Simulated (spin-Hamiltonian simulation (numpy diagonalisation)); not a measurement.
# EPR of a boron centre as the crystal turns

Each point is a computed resonance of a spin-1/2 centre with a boron nucleus at 34 GHz for one direction of the field in the xy plane. Spin S = 1/2; g = 2.0235, 2.0259 and 2.0224 along x, y and z; A⊥(¹¹B) = 23.8 MHz and A∥(¹¹B) = 24.9 MHz.

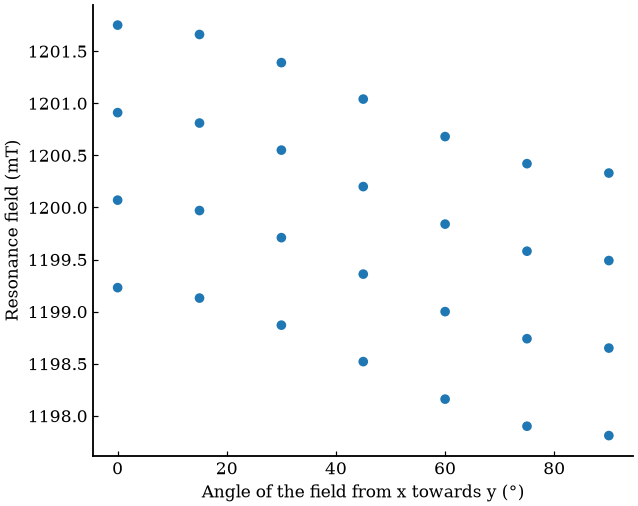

The ¹¹B nucleus, with spin 3/2, splits the resonance into four. With the field along x the lines run from 1199.2 to 1201.8 mT, so |A| = g μ_B ΔB/h = 23.8 MHz for a mean step of 0.84 mT. With the field along y the lines run from 1197.8 to 1200.3 mT, so |A| = g μ_B ΔB/h = 23.8 MHz for a mean step of 0.84 mT.
